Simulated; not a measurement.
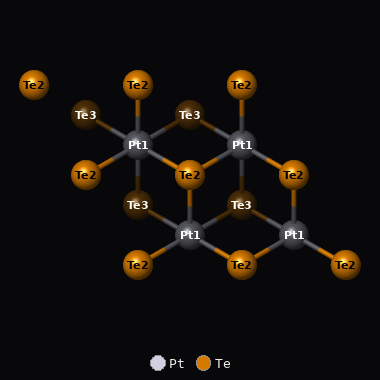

The system is F on a two-dimensional sheet of Te₂Pt of the 1T type (3 atoms of substrate and one adsorbate in a 1 × 1 cell); the picture shows it without the atoms that are moved over the map. 
- F is moved over the surface cell; relaxed at each place: the height of the adsorbate's atoms; substrate rigid; the origin of the map has the adsorbate above Te2.
- Places are given modulo a cell vector. The map is drawn in real space over the plane of the surface.
- Grid: 6 × 6 points; 10 points were computed and 26 follow by symmetry.
- Energies are in meV, from the lowest grid point.
- With one adsorbate in each 1 × 1 cell, its nearest image is 4.0 Å away, so neighbouring adsorbates interact.
- Theory: DFT PBE+D3(BJ), scalar-relativistic, plane waves, PAW. Settings: cutoff 420 eV, k-mesh 9×9×1, gaussian smearing 0.05 eV, spin-polarised.

Range: position of F4 along the first surface vector from 0.000 to 0.833; position of F4 along the second surface vector from 0.000 to 0.833.

Question: What landscape does the calculation give?

Answer: The lowest grid point is at (1/6, 2/6) of the cell vectors [nearest 1 Te at 2.01 Å]. The same energy is found at (1/6, 5/6) of the cell vectors [nearest 1 Te at 2.01 Å]; (4/6, 5/6) of the cell vectors [nearest 1 Te at 2.01 Å]. The highest grid point, a threefold hollow over a second-layer Pt atom, (4/6, 2/6) of the cell vectors, lies 696 meV above the lowest. At the lowest point the adsorbate has 1 Te at 2.01 Å as nearest neighbours, at the highest 3 Te at 2.68 Å. Its relaxed height above the top atom is 1.66 Å at the lowest and 1.38 Å at the highest point.

```
second ↓, first →  0/6  1/6  2/6  3/6  4/6  5/6
              5/6   89    0   17   17    0   89
              4/6   35   17   44   17   35   57
              3/6  269   17   17  269  346  346
              2/6   35    0   35  346  696  346
              1/6   89   89   57  346  346   57
              0/6  155   89   35  269   35   89
```

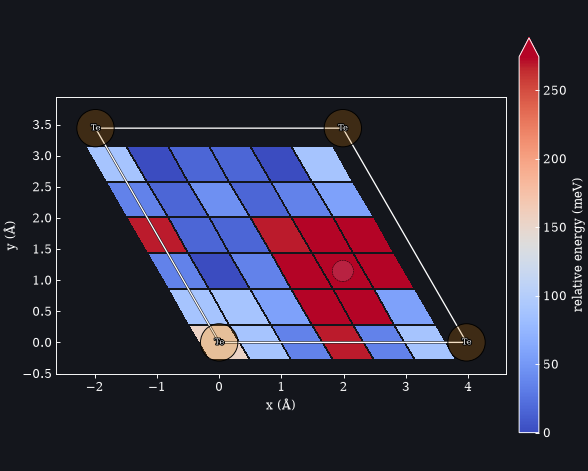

The picture shows one coloured cell a grid point, labelled circles for the atoms of the top layer and small ones for the second layer, the outline of one cell of the plane, one colour for all values above the top of the scale.

Time for the 10 points that were run: 43 min on 2 threads of Arm Neoverse N1 (shared host).

PAW datasets: the set soft_1.
